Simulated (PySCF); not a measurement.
# NMR shielding calculation, with input and output: C₅H₉BrO

C₅H₉BrO, computed with GIAO mPW1PW91/def2-SVP NMR shielding, non-relativistic, gas phase (PySCF 2.14.0).

The geometry comes from this level: GFN2-xTB. Figures and captions count atoms from 1; the log counts them from 0 in places.

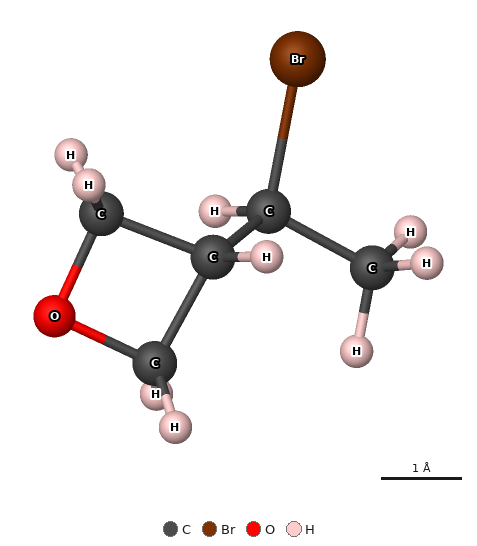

*The structure as given in the input (ball-and-stick view, seen at a tilt).*

Bond lengths as drawn: Br–C 1.98 Å, C–C 1.51 to 1.54 Å, C–H 1.09 Å and C–O 1.43 Å.

**Input file**
```
{"job": {"kind": "nmr", "xc": "mPW1PW91", "basis": "def2-SVP", "pop": false}, "charge": 0, "multiplicity": 1}
C      2.007976    -0.456447     0.174225
C      0.841219     0.447412    -0.170849
Br     1.350587     2.327656     0.167625
C     -0.397588     0.143976     0.643397
C     -1.675086     0.898545     0.252831
O     -2.332707    -0.319957    -0.101950
C     -1.186826    -1.104842     0.220495
H      2.264825    -0.365856     1.228061
H      1.740803    -1.492331    -0.029044
H      2.883215    -0.198641    -0.418136
H      0.618237     0.409980    -1.239810
H     -0.166275     0.186422     1.709033
H     -2.186295     1.418439     1.066491
H     -1.577695     1.571170    -0.604701
H     -0.796894    -1.630848    -0.656841
H     -1.395096    -1.825733     1.015246
```

The first line tells a small driver script what to run in PySCF; the rest is the geometry in Å.

Command:
```bash
OMP_NUM_THREADS=1 python <driver script> task.json out
```

**What the program printed**
```
coarse grid: 60664 points
cycle   1  E = -2844.8379148765  dE = -2.506e-01  |g| = 5.981e-01  |ddm| = 4.074e+00
cycle   2  E = -2844.7608698821  dE =  7.704e-02  |g| = 8.799e-01  |ddm| = 1.468e+00
cycle   3  E = -2844.9105181592  dE = -1.496e-01  |g| = 7.780e-02  |ddm| = 9.039e-01
cycle   4  E = -2844.9116304006  dE = -1.112e-03  |g| = 3.000e-02  |ddm| = 9.384e-02
cycle   5  E = -2844.9118445175  dE = -2.141e-04  |g| = 6.454e-03  |ddm| = 3.550e-02
cycle   6  E = -2844.9118538746  dE = -9.357e-06  |g| = 2.809e-03  |ddm| = 1.154e-02
final grid: 128672 points
cycle   7  E = -2844.9117817178  dE =  2.192e-06  |g| = 4.117e-03  |ddm| = 8.830e-03
cycle   8  E = -2844.9117760232  dE =  5.695e-06  |g| = 6.268e-03  |ddm| = 1.190e-02
cycle   9  E = -2844.9117858651  dE = -9.842e-06  |g| = 2.510e-04  |ddm| = 7.211e-03
cycle  10  E = -2844.9117858779  dE = -1.277e-08  |g| = 3.618e-05  |ddm| = 2.602e-04
cycle  11  E = -2844.9117858781  dE = -2.306e-10  |g| = 7.745e-06  |ddm| = 3.937e-05
```

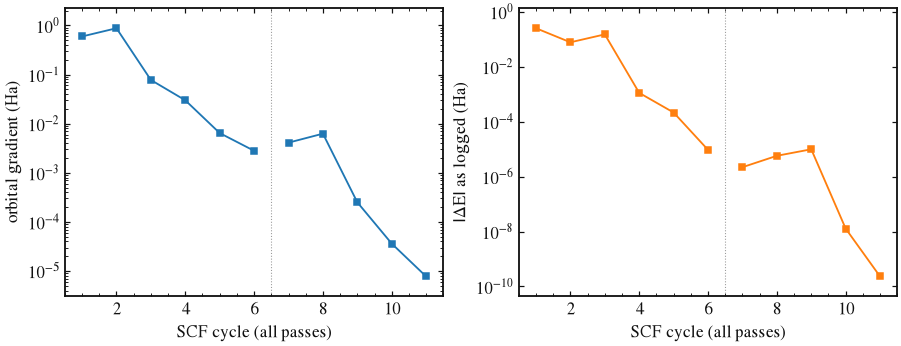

*Convergence of the self-consistent field: orbital gradient and size of the energy change against the SCF cycle. The dotted line marks the change from a coarse to the final integration grid.*

The first 6 cycles use a coarse grid, the final grid takes over at cycle 7, and the field converges after 11 cycles in all.

```
converged SCF energy = -2844.9117858781

GIAO shielding tensors (ppm)
atom      isotropic    diamagn.    paramagn.     s11        s22        s33       span
  0 C      171.502     244.723     -73.221    158.879    162.905    192.721     33.841
  1 C      131.864     244.804    -112.941     97.528    133.202    164.861     67.332
  2 Br    2216.203    3121.346    -905.144   1779.017   1863.360   3006.231   1227.215
  3 C      152.382     247.263     -94.881    134.575    156.625    165.945     31.369
  4 C      123.295     247.493    -124.198     98.571    100.687    170.629     72.058
  5 O      347.523     394.227     -46.705    299.320    361.668    381.580     82.260
  6 C      125.341     248.088    -122.747    102.575    104.075    169.373     66.798
  7 H       30.693      29.805       0.888     27.316     28.864     35.899      8.583
  8 H       30.666      30.690      -0.024     25.565     28.808     37.625     12.060
  9 H       30.258      28.534       1.725     25.500     28.491     36.784     11.285
 10 H       27.656      32.170      -4.514     23.674     26.071     33.224      9.550
 11 H       29.058      32.215      -3.158     25.359     29.183     32.631      7.272
 12 H       27.249      29.153      -1.905     23.801     27.548     30.396      6.595
 13 H       27.392      30.854      -3.462     23.265     28.755     30.157      6.892
 14 H       27.740      32.006      -4.266     24.002     28.174     31.044      7.042
 15 H       27.327      30.009      -2.682     24.078     26.705     31.197      7.119
```

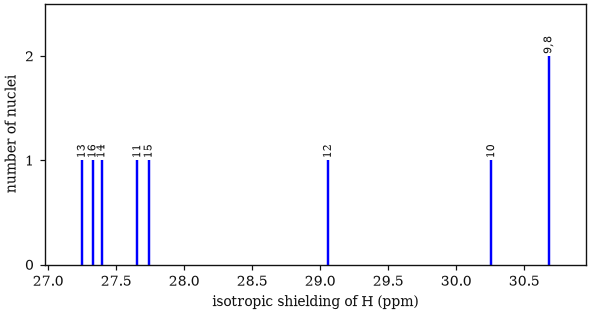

*Isotropic shieldings of the hydrogen nuclei in this fixed geometry, labelled by atom number; shielding grows to the right, so chemical shift grows to the left.*

The least shielded is H13 (27.2 ppm), the most shielded H8 (30.7 ppm).

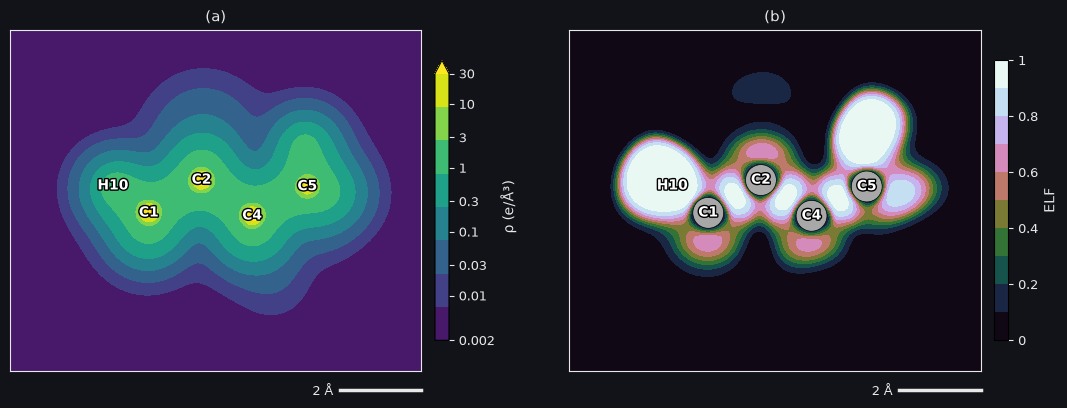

*(a) total electron density; (b) ELF on the plane of atoms C2, C1 and H10. Grey discs, where drawn, cover atomic cores.*

The section cuts through C and H sites. C–C (1.51 Å): ρ is about 1.7 e/Å³ halfway; the ELF peaks at about 0.95 between the atoms, as expected for localised, shared-pair bonding.

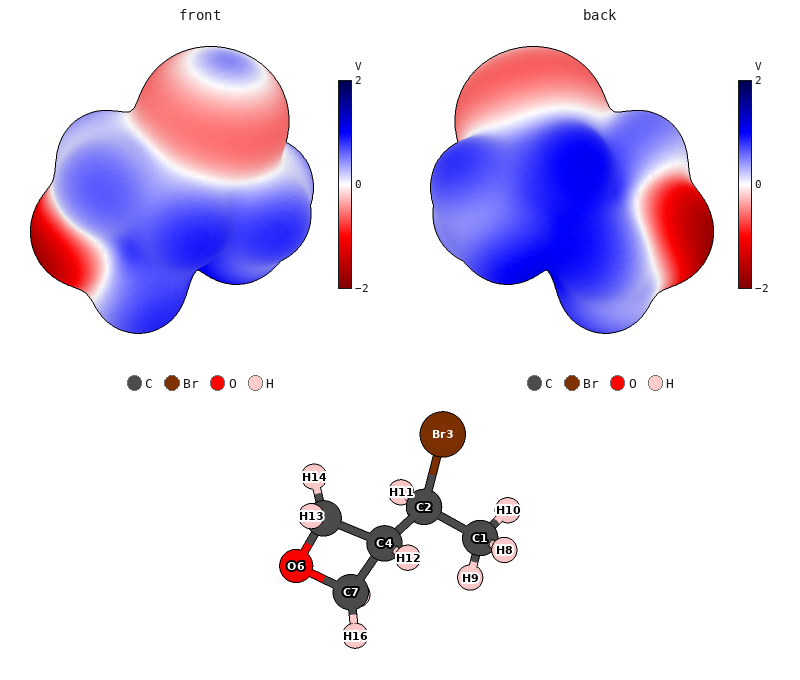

*The molecular electrostatic potential painted on the density surface at 0.002 e/bohr³, seen at a tilt and from behind; red is negative and blue positive. The bare structure is drawn below in the same view.*

A positive charge is drawn to the negative regions and a negative charge to the positive ones.

**Summary**

```csv
quantity,value
outcome,converged
total energy,−2844.911786 hartree
HOMO,−7.28 eV
LUMO,0.05 eV
dipole moment,2.04 D
"isotropic shielding, C",123.3 to 171.5 ppm
"isotropic shielding, Br",2216.2 ppm
"isotropic shielding, O",347.5 ppm
"isotropic shielding, H",27.2 to 30.7 ppm
hardware,"1 CPU thread, shared host"
wall time,35 s
peak memory,0.87 GiB
```

**Remarks**

Settings chosen away from the usual ones: mPW1PW91/def2-SVP. Spin–orbit coupling is left out, which matters for the heavy atoms.

Hardware: one thread of Intel Xeon Platinum 8259CL. The machine was shared with other jobs.
